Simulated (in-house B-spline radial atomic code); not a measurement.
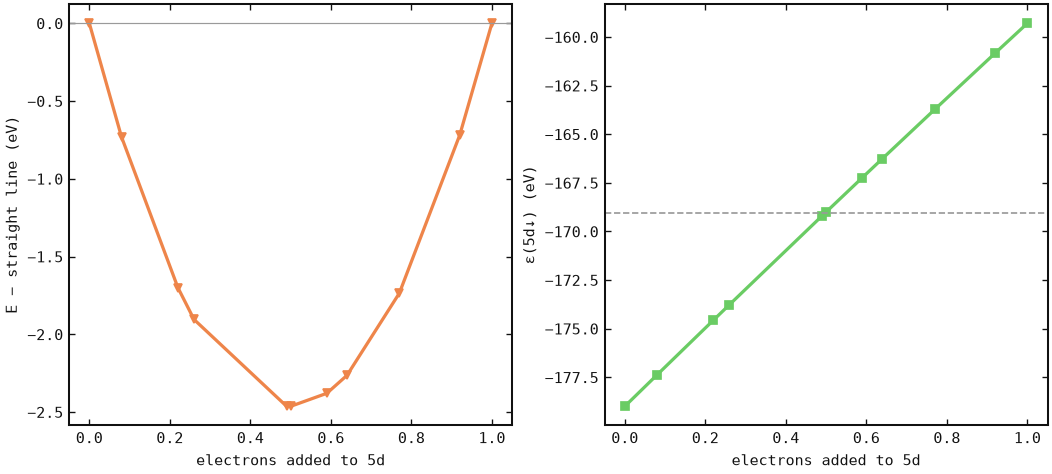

Theory: scalar-relativistic (spin-free one-electron X2C) OLYP, spin-polarised, spherical fractional occupations, Fermi nucleus, basis-set limit (computed with an in-house B-spline radial code). The occupation of the 5d shell is varied from Cm⁵⁺ ([Xe] 4f14 5d9 5f6 6s2 6p6 (high spin)) to Cm⁴⁺ ([Rn] 5f6 (high spin)), with spherical fractional occupations. The plot shows the total energy less the straight line between the end points, and the eigenvalue of 5d↓ (the dashed line is minus the energy to take the whole electron out).

Q: Describe the curve.

A: The curve is convex (below the straight line), with the largest deviation among the points computed, −2.46 eV, at 0.5. The end points differ by 169.1 eV, the energy to take the electron out. The eigenvalue, which is the slope of the energy (Janak's theorem), moves from −179.0 eV at 0 to −159.3 eV at 1; for a straight line it would stay constant, and a parabola would sag by an eighth of this change, scaled to a whole electron, 2.46 eV. Convexity is the mark of the delocalisation error, which puts fractional charges too low; for p, d and f shells the spherical spreading of the fraction adds to it. The shell lies under occupied ones, so the straight line is a guide here rather than an exact condition.

Time and hardware: 11 timed runs behind this took 0.32 to 0.55 s of wall time each (median 0.33 s), on one thread (processor not recorded).
